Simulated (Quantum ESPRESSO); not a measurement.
**Collinear magnetic orders of two Fe on Ti sites of TiO2, 2.96 Å apart with Quantum ESPRESSO**

Aim: find out which collinear order of two Fe on Ti sites of TiO2, 2.96 Å apart costs least.

Calculated with Quantum ESPRESSO 7.5; PBE; plane waves with GBRV 1.5 PBE potentials, no spin-orbit coupling.

### Step 1. The structure

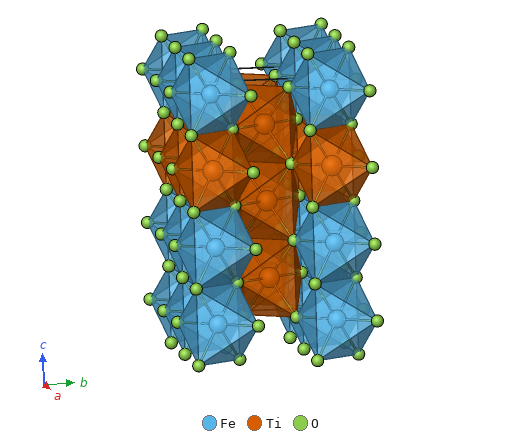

Start, viewed slightly off an axis; iron blue, titanium orange, oxygen green. 2×1×1 cells are drawn. Some periodic images of atoms are drawn too.

The cell holds 18 atoms: 2 Fe, 4 Ti and 12 O. Its edges and angles: a = 4.594 Å, b = 4.594 Å, c = 8.877 Å, α = 90.0°, β = 90.0°, γ = 90.0°. It derives from TiO2.

The lattice constants of the host were typed from memory of published values.

### Step 2. Start 1: ferro ++

The signs are those of the starting moments on the seeded atoms, the atoms that are given a moment.

The input, pw.in:

```
&CONTROL
  calculation = 'scf'
  prefix = 'pwscf'
  outdir = './tmp'
  pseudo_dir = './pseudo'
  disk_io = 'nowf'
/
&SYSTEM
  ibrav = 0
  celldm(1) = 8
  nat = 18
  ntyp = 3
  ecutwfc = 40
  ecutrho = 280
  nbnd = 101
  occupations = 'smearing'
  smearing = 'fd'
  degauss = 0.00367493
  nspin = 2
  starting_magnetization(1) = 0.2188
  starting_magnetization(2) = 0
  starting_magnetization(3) = 0
/
&ELECTRONS
  conv_thr = 3.6d-08
  electron_maxstep = 150
  mixing_beta = 0.3
/
ATOMIC_SPECIES
Fe     55.8450 fe_pbe_v1.5.uspp.F.UPF
Ti     47.8670 ti_pbe_v1.4.uspp.F.UPF
O      15.9990 o_pbe_v1.2.uspp.F.UPF
CELL_PARAMETERS alat
   1.0851752270663    0.0000000000000    0.0000000000000
   0.0000000000000    1.0851752270663    0.0000000000000
   0.0000000000000    0.0000000000000    2.0968873510379
ATOMIC_POSITIONS crystal
Fe      0.0000000000    0.0000000000    0.0000000000
Ti      0.5000000000    0.5000000000    0.1666666700
O       0.3050000000    0.3050000000    0.0000000000
O       0.6950000000    0.6950000000    0.0000000000
O       0.8050000000    0.1950000000    0.1666666700
O       0.1950000000    0.8050000000    0.1666666700
Fe      0.0000000000    0.0000000000    0.3333333300
Ti      0.5000000000    0.5000000000    0.5000000000
O       0.3050000000    0.3050000000    0.3333333300
O       0.6950000000    0.6950000000    0.3333333300
O       0.8050000000    0.1950000000    0.5000000000
O       0.1950000000    0.8050000000    0.5000000000
Ti      0.0000000000    0.0000000000    0.6666666700
Ti      0.5000000000    0.5000000000    0.8333333300
O       0.3050000000    0.3050000000    0.6666666700
O       0.6950000000    0.6950000000    0.6666666700
O       0.8050000000    0.1950000000    0.8333333300
O       0.1950000000    0.8050000000    0.8333333300
K_POINTS automatic
5 5 3 0 0 0
```

Run with:

```sh
$ OMP_NUM_THREADS=1 mpirun -n 4 pw.x -nk 4 -in pw.in > pw.out
```

What it wrote:

```text
Program PWSCF v.7.5 starts

     Message from routine setup:
     using ibrav=0 with symmetry is DISCOURAGED, use correct ibrav instead

     K-points division:     npool     =       4
     Subspace diagonalization in iterative solution of the eigenvalue problem:

     G-vector sticks info
     --------------------
     sticks:   dense  smooth     PW     G-vecs:    dense   smooth      PW
     Sum        1685     965    277               100085    43231    6609

     Using Slab Decomposition

     bravais-lattice index     =            0
     lattice parameter (alat)  =       8.0000  a.u.
     unit-cell volume          =    1264.2845 (a.u.)^3
     number of atoms/cell      =           18
     number of atomic types    =            3
     number of electrons       =       152.00
     number of Kohn-Sham states=          101
     kinetic-energy cutoff     =      40.0000  Ry
     charge density cutoff     =     280.0000  Ry
     scf convergence threshold =      3.6E-08
     mixing beta               =       0.3000
     number of iterations used =            8  plain     mixing
     Exchange-correlation= SLA  PW   PBE  PBE
                           (   1   4   3   4   0   0   0)

     celldm(1)=   8.000000  celldm(2)=   0.000000  celldm(3)=   0.000000
     celldm(4)=   0.000000  celldm(5)=   0.000000  celldm(6)=   0.000000

     crystal axes: (cart. coord. in units of alat)
               a(1) = (   1.085175   0.000000   0.000000 )
               a(2) = (   0.000000   1.085175   0.000000 )
               a(3) = (   0.000000   0.000000   2.096887 )

     reciprocal axes: (cart. coord. in units 2 pi/alat)
               b(1) = (  0.921510  0.000000  0.000000 )
               b(2) = (  0.000000  0.921510  0.000000 )
               b(3) = (  0.000000  0.000000  0.476897 )

     PseudoPot. # 1 for Fe read from file:
     fe_pbe_v1.5.uspp.F.UPF
     Pseudo is Ultrasoft + core correction, Zval = 16.0
     Generated by new atomic code, or converted to UPF format
     Using radial grid of  861 points,  6 beta functions with:
                l(1) =   0
                l(2) =   0
                l(3) =   1
                l(4) =   1
                l(5) =   2
                l(6) =   2
     Q(r) pseudized with  8 coefficients,  rinner =    1.000   1.000   1.000
                                                       1.000   1.000

     PseudoPot. # 2 for Ti read from file:
     ti_pbe_v1.4.uspp.F.UPF
     Pseudo is Ultrasoft + core correction, Zval = 12.0
     Generated by new atomic code, or converted to UPF format
     Using radial grid of  851 points,  6 beta functions with:
                l(1) =   0
                l(2) =   0
                l(3) =   1
                l(4) =   1
                l(5) =   2
                l(6) =   2
     Q(r) pseudized with  6 coefficients,  rinner =    1.000   1.000   1.000
                                                       1.000   1.000

     PseudoPot. # 3 for O  read from file:
     o_pbe_v1.2.uspp.F.UPF
     Pseudo is Ultrasoft + core correction, Zval =  6.0
     Generated by new atomic code, or converted to UPF format
     Using radial grid of  737 points,  5 beta functions with:
                l(1) =   0
                l(2) =   0
                l(3) =   1
                l(4) =   1
                l(5) =   2
     Q(r) pseudized with  8 coefficients,  rinner =    0.900   0.900   0.900
                                                       0.900   0.900

     atomic species   valence    mass     pseudopotential
     Fe               16.00    55.84500     Fe( 1.00)
     Ti               12.00    47.86700     Ti( 1.00)
     O                 6.00    15.99900     O ( 1.00)

     Starting magnetic structure
     atomic species   magnetization
     Fe              0.219
     Ti              0.000
     O               0.000

      8 Sym. Ops., with inversion, found ( 4 have fractional translation)

   Cartesian axes

     site n.     atom                  positions (alat units)
         1        Fe     tau(   1) = (   0.0000000   0.0000000   0.0000000  )
         2        Ti     tau(   2) = (   0.5425876   0.5425876   0.3494812  )
         3        O      tau(   3) = (   0.3309784   0.3309784   0.0000000  )
         4        O      tau(   4) = (   0.7541968   0.7541968   0.0000000  )
         5        O      tau(   5) = (   0.8735661   0.2116092   0.3494812  )
         6        O      tau(   6) = (   0.2116092   0.8735661   0.3494812  )
         7        Fe     tau(   7) = (   0.0000000   0.0000000   0.6989624  )
         8        Ti     tau(   8) = (   0.5425876   0.5425876   1.0484437  )
         9        O      tau(   9) = (   0.3309784   0.3309784   0.6989624  )
        10        O      tau(  10) = (   0.7541968   0.7541968   0.6989624  )
        11        O      tau(  11) = (   0.8735661   0.2116092   1.0484437  )
        12        O      tau(  12) = (   0.2116092   0.8735661   1.0484437  )
        13        Ti     tau(  13) = (   0.0000000   0.0000000   1.3979249  )
        14        Ti     tau(  14) = (   0.5425876   0.5425876   1.7474061  )
        15        O      tau(  15) = (   0.3309784   0.3309784   1.3979249  )
        16        O      tau(  16) = (   0.7541968   0.7541968   1.3979249  )
        17        O      tau(  17) = (   0.8735661   0.2116092   1.7474061  )
        18        O      tau(  18) = (   0.2116092   0.8735661   1.7474061  )

     number of k points=    18  Fermi-Dirac smearing, width (Ry)=  0.0037
                       cart. coord. in units 2pi/alat
        k(    1) = (   0.0000000   0.0000000   0.0000000), wk =   0.0133333
        k(    2) = (   0.0000000   0.0000000   0.1589658), wk =   0.0266667
        k(    3) = (   0.0000000   0.1843020   0.0000000), wk =   0.0533333
        k(    4) = (   0.0000000   0.1843020   0.1589658), wk =   0.1066667
        k(    5) = (   0.0000000   0.3686041   0.0000000), wk =   0.0533333
        [... 13 further k-points ...]

     Dense  grid:   100085 G-vectors     FFT dimensions: (  48,  48,  90)

     Smooth grid:    43231 G-vectors     FFT dimensions: (  36,  36,  72)

     Check: negative core charge=   -0.000018
     Generating pointlists ...
     new r_m :   0.1898 (alat units)  1.5183 (a.u.) for type    1
     new r_m :   0.1898 (alat units)  1.5183 (a.u.) for type    2
     new r_m :   0.1898 (alat units)  1.5183 (a.u.) for type    3

     Initial potential from superposition of free atoms

     starting charge     145.9998, renormalised to     152.0000

     negative rho (up, down):  2.874E-03 2.874E-03
     Starting wfcs are  114 randomized atomic wfcs

     Self-consistent Calculation

     iteration #  1     ecut=    40.00 Ry     beta= 0.30
     Davidson diagonalization with overlap
     ethr =  1.00E-02,  avg # of iterations =  2.0

     negative rho (up, down):  2.875E-03 2.894E-03

     total energy              =   -1362.79604107 Ry
     estimated scf accuracy    <      11.35659343 Ry

     total magnetization       =     6.14 Bohr mag/cell
     absolute magnetization    =     6.66 Bohr mag/cell

     iteration #  2     ecut=    40.00 Ry     beta= 0.30
     Davidson diagonalization with overlap
     ethr =  7.47E-03,  avg # of iterations =  2.9

     negative rho (up, down):  2.892E-03 2.906E-03

     total energy              =   -1361.50349655 Ry
     estimated scf accuracy    <      68.15005322 Ry

     total magnetization       =     0.74 Bohr mag/cell
     absolute magnetization    =     1.04 Bohr mag/cell

     iteration #  3     ecut=    40.00 Ry     beta= 0.30
     Davidson diagonalization with overlap
     ethr =  7.47E-03,  avg # of iterations =  2.0

     negative rho (up, down):  2.844E-03 2.848E-03

     total energy              =   -1365.67018959 Ry
     estimated scf accuracy    <      12.11629424 Ry

     total magnetization       =     2.88 Bohr mag/cell
     absolute magnetization    =     5.01 Bohr mag/cell

     [... further iterations left out ...]

     iteration # 21     ecut=    40.00 Ry     beta= 0.30
     Davidson diagonalization with overlap
     ethr =  4.46E-10,  avg # of iterations =  2.0

     negative rho (up, down):  2.701E-03 2.791E-03

     total energy              =   -1366.64636713 Ry
     estimated scf accuracy    <       0.00000031 Ry

     total magnetization       =     6.50 Bohr mag/cell
     absolute magnetization    =     6.82 Bohr mag/cell

     iteration # 22     ecut=    40.00 Ry     beta= 0.30
     Davidson diagonalization with overlap
     ethr =  2.04E-10,  avg # of iterations =  2.2

     negative rho (up, down):  2.700E-03 2.791E-03

     total energy              =   -1366.64636766 Ry
     estimated scf accuracy    <       0.00000017 Ry

     total magnetization       =     6.50 Bohr mag/cell
     absolute magnetization    =     6.83 Bohr mag/cell

     iteration # 23     ecut=    40.00 Ry     beta= 0.30
     Davidson diagonalization with overlap
     ethr =  1.11E-10,  avg # of iterations =  1.8

     negative rho (up, down):  2.700E-03 2.791E-03

     total energy              =   -1366.64636772 Ry
     estimated scf accuracy    <       0.00000006 Ry

     total magnetization       =     6.50 Bohr mag/cell
     absolute magnetization    =     6.83 Bohr mag/cell

     iteration # 24     ecut=    40.00 Ry     beta= 0.30
     Davidson diagonalization with overlap
     ethr =  3.91E-11,  avg # of iterations =  2.0

     negative rho (up, down):  2.700E-03 2.791E-03

     Magnetic moment per site  (integrated on atomic sphere of radius R)
     atom   1 (R=0.190)  charge= 12.9100  magn=  2.6072
     atom   2 (R=0.190)  charge=  8.4968  magn=  0.0570
     atom   3 (R=0.190)  charge=  5.3756  magn=  0.0392
     atom   4 (R=0.190)  charge=  5.3756  magn=  0.0392
     atom   5 (R=0.190)  charge=  5.3231  magn=  0.0780
     atom   6 (R=0.190)  charge=  5.3231  magn=  0.0780
     atom   7 (R=0.190)  charge= 12.9100  magn=  2.6072
     atom   8 (R=0.190)  charge=  8.4901  magn=  0.0270
     atom   9 (R=0.190)  charge=  5.3756  magn=  0.0392
     atom  10 (R=0.190)  charge=  5.3756  magn=  0.0392
     atom  11 (R=0.190)  charge=  5.3756  magn=  0.0532
     atom  12 (R=0.190)  charge=  5.3756  magn=  0.0532
     atom  13 (R=0.190)  charge=  8.4835  magn=  0.0151
     atom  14 (R=0.190)  charge=  8.4901  magn=  0.0270
     atom  15 (R=0.190)  charge=  5.4195  magn=  0.0095
     atom  16 (R=0.190)  charge=  5.4195  magn=  0.0095
     atom  17 (R=0.190)  charge=  5.3756  magn=  0.0532
     atom  18 (R=0.190)  charge=  5.3756  magn=  0.0532

     End of self-consistent calculation

     [... lines left out ...]
     the Fermi energy is     9.3994 ev

!    total energy              =   -1366.64636782 Ry
     estimated scf accuracy    <       0.00000002 Ry
     smearing contrib. (-TS)   =      -0.00527144 Ry
     internal energy E=F+TS    =   -1366.64109638 Ry

     The total energy is F=E-TS. E is the sum of the following terms:
     one-electron contribution =    -629.04688630 Ry
     hartree contribution      =     386.54499439 Ry
     xc contribution           =    -217.53264570 Ry
     ewald contribution        =    -906.60655878 Ry

     total magnetization       =     6.51 Bohr mag/cell
     absolute magnetization    =     6.83 Bohr mag/cell

     convergence has been achieved in  24 iterations

=------------------------------------------------------------------------------=
   JOB DONE.
=------------------------------------------------------------------------------=
```

Run time: 4.4 min. Hardware: 4 MPI ranks of Intel Xeon at 2.70GHz, shared host; peak memory 1.2 GiB.

Spin moment in the atom's sphere by atom:

```
atom  spin moment in the atom's sphere (μB)
 Fe1                                   2.61
 Ti2                                   0.06
  O3                                   0.04
  O4                                   0.04
  O5                                   0.08
  O6                                   0.08
 Fe7                                   2.61
 Ti8                                   0.03
  O9                                   0.04
 O10                                   0.04
 O11                                   0.05
 O12                                   0.05
Ti13                                   0.02
Ti14                                   0.03
 O15                                   0.01
 O16                                   0.01
 O17                                   0.05
 O18                                   0.05
```

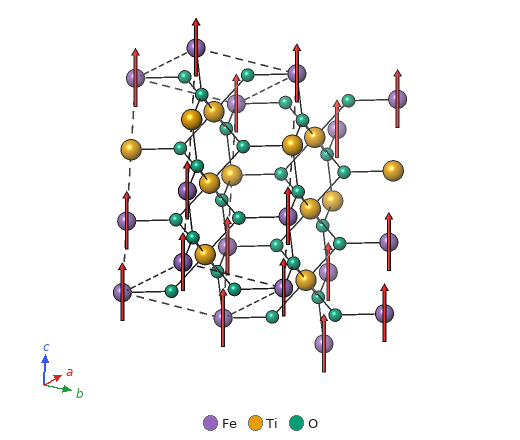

Spin moment in the atom's sphere as arrows, the longest 2.61 μB. Up and down stand for the sign. Arrows give size and sign along the axis of quantisation, drawn up and down the page. 1×2×1 cells are drawn. Some periodic images of atoms are drawn too.

Numbers from this step:

```
smearing term TS : 0.07172 eV
net moment       : 6.507 μB
integrated |m|   : 6.834 μB
final state      : ferromagnetic
```

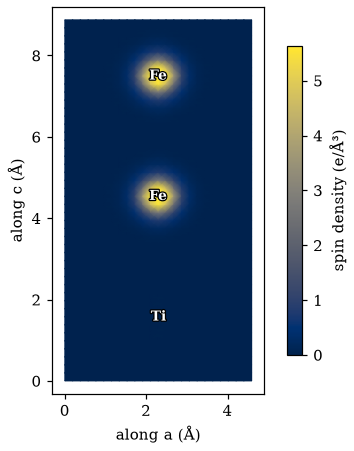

Spin density in the ac plane at fractional y = 0.000, with atoms of Fe and Ti within 0.2 Å of it. The map starts off the cell's origin, so that atoms lie inside it.

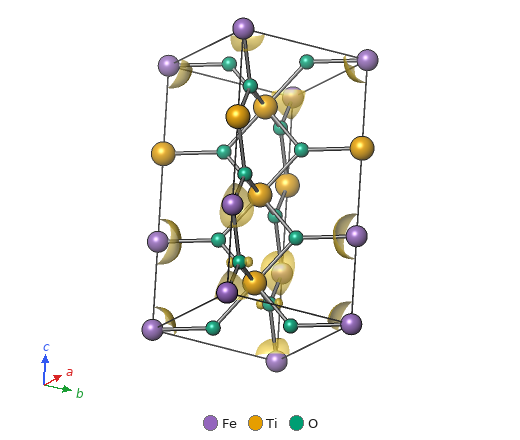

Surface of spin density = 0.3 e/Å³, which holds about 70 % of the integral of its size.

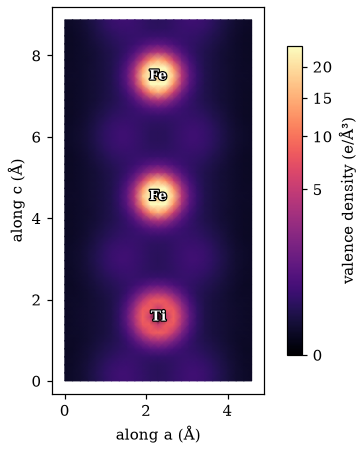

Valence density in the ac plane at fractional y = 0.000, with atoms of Fe and Ti within 0.2 Å of it. It is the smooth field of the valence electrons, not physical close to the nuclei. The map starts off the cell's origin, so that atoms lie inside it. The colour scale is stretched toward low values.

(Continued in part 2 of 2.)

[Logs and program files are shortened in this print: banners, set-up blocks, solver, clock and traceback lines can be left out without a mark of their own.]

[Logs are printed without paths, hosts, clocks, repeated set-up lines and the standing remarks that a program may print on its own settings, such as how far it seeks lower states.]

[Hosts, paths, dates, database ids (printed as entryN), source tags and the programs' standing remarks are cut or masked in the printed files.]

[Where a cell is said to come from a database of computed structures, the database is the Materials Project.]
